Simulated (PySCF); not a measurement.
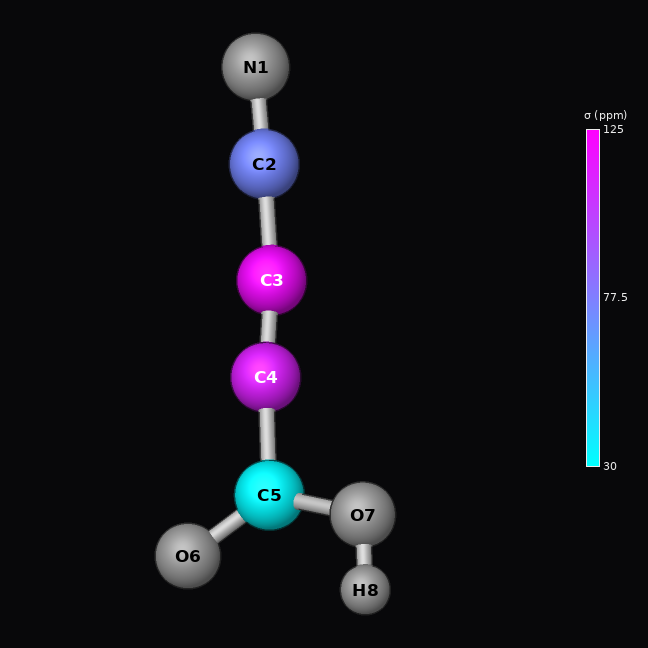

Atoms are coloured by their isotropic NMR shieldings (C only, the others grey). Geometry: a frame of a GFN2-xTB molecular-dynamics simulation, not a minimum. Method: GIAO PBE0/pcSseg-1 NMR shielding, non-relativistic, gas phase (PySCF 2.14.0).

List the isotropic NMR shieldings of the C atoms.

```json
{"atom": "C2", "σ (ppm)": "74.3"}
{"atom": "C3", "σ (ppm)": "120.4"}
{"atom": "C4", "σ (ppm)": "112.1"}
{"atom": "C5", "σ (ppm)": "32.2"}
```

Run time: the PBE0/pcSseg-1 NMR shielding run behind this (8 atoms in its input) took 19 s of wall time on one thread (processor not recorded).
